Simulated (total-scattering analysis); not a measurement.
# S(Q) of amorphous Si

Amorphous Si at 300 K, in a periodic box of 1000 atoms; classical molecular dynamics, Stillinger-Weber potential (Stillinger and Weber, Phys. Rev. B 31, 5262 (1985)). The density is 2.50 g/cm³. All curves are averages over 8.4 ps. How it was made: 1000 atoms placed at random at 2.4 g/cm³, melted at 2600 K for 8 ps, cooled at 50 K/ps. So fast a quench leaves no time for crystals. Simulated quenches are so fast that they leave more atoms with five neighbours, and more rings of five, than real amorphous material has.

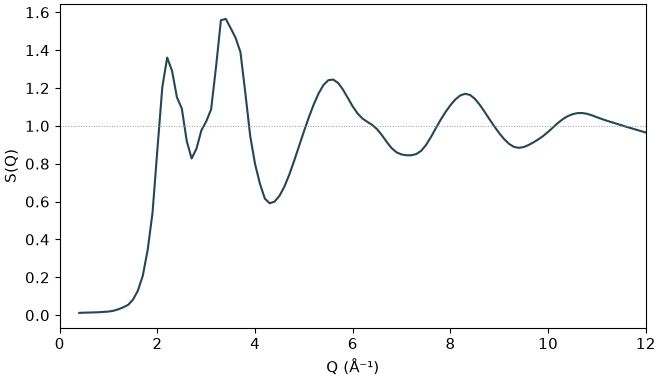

The highest peak, about 1.6, stands at 3.35 Å⁻¹. With a single element every pair has the same weight, so X-rays and neutrons give the same S(Q). The nearest neighbours lie 2.42 Å apart. A smaller peak comes before it, at 2.2 Å⁻¹. Further peaks follow at 5.6 and 8.3 Å⁻¹, lower and lower as S(Q) settles to 1. Beyond 6 Å⁻¹ the maxima of the curve follow one another every 2.61 Å⁻¹ or so. Such a ripple comes from one sharp distance of about 2π/2.61 = 2.4 Å: the nearest Si–Si pairs, 2.42 Å apart.

The run (LAMMPS, dynamics of 91709 steps in all, Si, 1000 atoms) took 2.7 min on 1 thread of Intel Xeon Gold 6455B (Sapphire Rapids), shared host.
